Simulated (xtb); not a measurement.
# GFN0-xTB run of C2H7ClOSi (SMILES CCO[SiH2]Cl)

Aim: the energy change on altering one bond length of C2H7ClOSi at GFN0-xTB, from 2 runs. 

The results are computed with xtb 6.7.1.

17 further runs of the same task are left out: 17 set aside as unsound or not needed.

**1. Starting point**

C2H7ClOSi: 12 atoms, total charge 0, spin state singlet. As SMILES, `CCO[SiH2]Cl`. The coordinates come from a PBE0-D4/def2-TZVP relaxation. This is one conformer, not always the lowest.

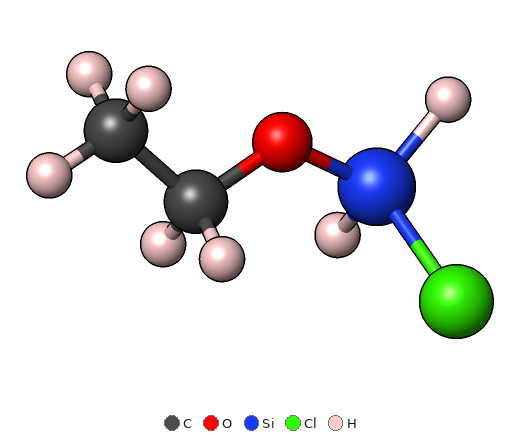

The structure, seen from a chosen angle (carbon dark grey, oxygen red, silicon blue, chlorine green, hydrogen pink).

**2. Energy and gradient at GFN0-xTB**

Input file in.coord:

```
$coord angs
    -1.9074000     0.0668000    -0.3026000  C
    -0.5804000    -0.0172000     0.4062000  C
     0.4663000     0.1356000    -0.5422000  O
     2.0390000    -0.1222000    -0.2230000  Si
     2.7326000     1.1934000     1.1994000  Cl
    -1.9970000    -0.7246000    -1.0490000  H
    -2.7250000    -0.0381000     0.4144000  H
    -2.0105000     1.0292000    -0.8071000  H
    -0.4784000    -0.9828000     0.9185000  H
    -0.4967000     0.7697000     1.1640000  H
     2.2592000    -1.4785000     0.3342000  H
     2.7752000     0.1135000    -1.4788000  H
$end
```

Command:

```bash
$ xtb in.coord --chrg 0 --gfn 0 --grad > run.log
```

The program printed (excerpt; [...] marks lines left out):

```text
* xtb version 6.7.1
[...]
          :  # basis functions                  46          :
[...]
          :  # electrons                        32          :
[...]
 Zeroth order Hamiltonian       ...        0 min,  0.001 sec ( 14.220%)
[...]
         ::                     SUMMARY                     ::
         :::::::::::::::::::::::::::::::::::::::::::::::::::::
         :: total energy             -17.552881849889 Eh    ::
         :: gradient norm              0.023257195666 Eh/a0 ::
         :: HOMO-LUMO gap              5.369900071585 eV    ::
         ::.................................................::
         :: H0 energy                -17.598797271821 Eh    ::
         :: repulsion energy           0.155052341708 Eh    ::
         :: electrostat energy        -0.093228166644 Eh    ::
         :: -> Gsolv                   0.000000000000 Eh    ::
         ::    -> Gsasa                0.000000000000 Eh    ::
         ::    -> Gshift               0.000000000000 Eh    ::
         :: dispersion energy         -0.003203047612 Eh    ::
         :: short-range corr.         -0.012705705520 Eh    ::
         :: add. restraining           0.000000000000 Eh    ::
         :: total charge               0.000000000000 e     ::
         :::::::::::::::::::::::::::::::::::::::::::::::::::::
[...]
        16        2.0000           -0.4215995             -11.4723 (HOMO)
        17                         -0.2242593              -6.1024 (LUMO)
[...]
     #   Z          covCN         q      C6AA      α(0)
     1   6          3.750    -0.405    32.896     8.278
     2   6          3.748     0.195    19.681     6.403
     3   8          1.619    -0.522    23.208     6.515
     4  14          3.475     0.619   136.982    21.925
     5  17          0.802    -0.299   106.562    15.779
     6   1          0.924     0.157     1.343     1.812
     7   1          0.924     0.124     1.582     1.967
     8   1          0.924     0.163     1.308     1.789
     9   1          0.924     0.037     2.483     2.464
    10   1          0.924     0.059     2.214     2.327
    11   1          0.912    -0.072     4.689     3.387
    12   1          0.915    -0.056     4.239     3.220
[...]
     #   Z sym  total        # sym  WBO       # sym  WBO       # sym  WBO
 ---------------------------------------------------------------------------
     1   6      3.979 --     2      1.024     6      0.979     8      0.979
                             7      0.978
     2   6      3.950 --     1      1.024    10      0.972     9      0.971
                             3      0.958
     3   8      2.215 --     4      1.148     2      0.958
     4  14      3.993 --     3      1.148     5      1.028    11      0.884
                            12      0.882
     5  17      1.090 --     4      1.028
     6   1      0.987 --     1      0.979
     7   1      0.981 --     1      0.978
     8   1      0.987 --     1      0.979
     9   1      0.991 --     2      0.971
    10   1      0.996 --     2      0.972
[...]
          | TOTAL ENERGY              -17.552881849889 Eh   |
          | GRADIENT NORM               0.023257195666 Eh/α |
          | HOMO-LUMO GAP               5.369900071585 eV   |
           -------------------------------------------------
[...]
```

Standard error:

```text
normal termination of xtb
```

It took 0.034 s on 1 thread of Arm Neoverse N1, shared host.

**3. The distorted shape**

Input file struc.tmol:

```
$coord
     -3.700849091098      1.038676626044     -1.055927935836  c
     -1.193182523719      0.879939631575      0.283509941299  c
      0.784793810926      1.168689783418     -1.508706315296  o
      3.756766087125      0.681518388490     -0.905505736315  si
      5.067480127166      3.167642078047      1.782440703352  cl
     -3.870168551864     -0.456852628985     -2.466419515256  h
     -5.245889170592      0.840444355571      0.299005695521  h
     -3.895679854547      2.857349048384     -2.009294765709  h
     -0.904044978021     -1.857222835282      1.735713445469  h
     -1.035012447088      2.366965119043      1.715544398541  h
      4.172883779768     -1.881517154340      0.147449660326  h
      5.147982460075      1.126926836064     -3.278623803620  h
$end
```

Command:

```bash
$ xtb struc.tmol --grad --gfn 0 > run.log
```

The program printed (excerpt; [...] marks lines left out):

```text
* xtb version 6.7.1
[...]
          :  # basis functions                  46          :
[...]
          :  # electrons                        32          :
[...]
 Zeroth order Hamiltonian       ...        0 min,  0.001 sec ( 10.457%)
[...]
         ::                     SUMMARY                     ::
         :::::::::::::::::::::::::::::::::::::::::::::::::::::
         :: total energy             -17.493173265271 Eh    ::
         :: gradient norm              0.083330388036 Eh/a0 ::
         :: HOMO-LUMO gap              4.290946867958 eV    ::
         ::.................................................::
         :: H0 energy                -17.523868442165 Eh    ::
         :: repulsion energy           0.137377950495 Eh    ::
         :: electrostat energy        -0.090341267003 Eh    ::
         :: -> Gsolv                   0.000000000000 Eh    ::
         ::    -> Gsasa                0.000000000000 Eh    ::
         ::    -> Gshift               0.000000000000 Eh    ::
         :: dispersion energy         -0.003528040694 Eh    ::
         :: short-range corr.         -0.012813465905 Eh    ::
         :: add. restraining           0.000000000000 Eh    ::
         :: total charge              -0.000000000000 e     ::
         :::::::::::::::::::::::::::::::::::::::::::::::::::::
[...]
        16        2.0000           -0.4229819             -11.5099 (HOMO)
        17                         -0.2652925              -7.2190 (LUMO)
[...]
          | TOTAL ENERGY              -17.493173265271 Eh   |
          | GRADIENT NORM               0.083330388036 Eh/α |
          | HOMO-LUMO GAP               4.290946867958 eV   |
           -------------------------------------------------
[...]
```

Standard error:

```text
normal termination of xtb
```

Run time: 0.036 s. Hardware: 1 thread of Arm Neoverse N1, shared host.

**4. Results**

Level: GFN0-xTB.

```
                                                         quantity         value
                                        first shape: total energy  -17.55288 Eh
                                       first shape: dipole moment        1.74 D
                                         first shape: HOMO energy     -11.47 eV
                                         first shape: LUMO energy      -6.10 eV
                                       first shape: HOMO–LUMO gap       5.37 eV
                                   first shape: dispersion energy  -8.41 kJ/mol
                            first shape: largest force on an atom    0.645 eV/Å
                      first shape: mean polarisability (D4 model)    75.9 bohr³
                                    distorted shape: total energy  -17.49317 Eh
                                   distorted shape: dipole moment        2.44 D
                                     distorted shape: HOMO energy     -11.51 eV
                                     distorted shape: LUMO energy      -7.22 eV
                                   distorted shape: HOMO–LUMO gap       4.29 eV
                               distorted shape: dispersion energy  -9.26 kJ/mol
                        distorted shape: largest force on an atom    3.004 eV/Å
                  distorted shape: mean polarisability (D4 model)    79.8 bohr³
energy change with the C2–H9 bond stretched from 1.098 to 1.647 Å      1.625 eV
```

In words: With the C2–H9 bond stretched from 1.098 to 1.647 Å the energy rises by 1.62 eV (37 kcal/mol). The first shape isn't relaxed at this level, so the change isn't measured from a minimum. The largest force (first shape) is 0.64 eV/Å: the shape isn't a stationary point for this species at this level.
